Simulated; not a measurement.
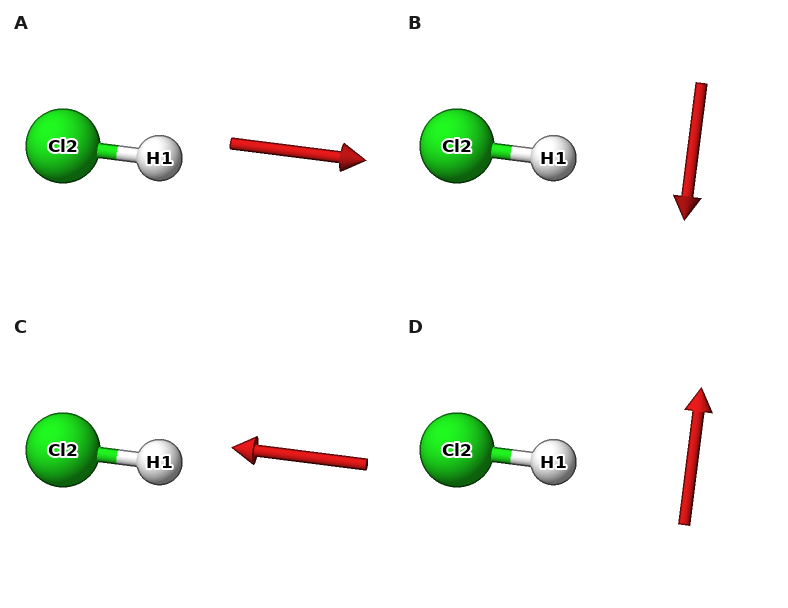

The same molecule four times, each with an arrow. The computed structure is the end point of a PBE0-D4/def2-TZVP optimisation. Method: RKS PBE0-D4/def2-TZVP.

Which arrow points along the dipole moment, from the negative to the positive end?

A. The dipole moment is 1.26 D; it points from the side of Cl2 to the side of H1 (the outermost atoms at the two ends).

The PBE0-D4/def2-TZVP relaxation behind this (2 atoms in its input) took 0.85 s of wall time on 4 threads (processor not recorded). The program was a development build.
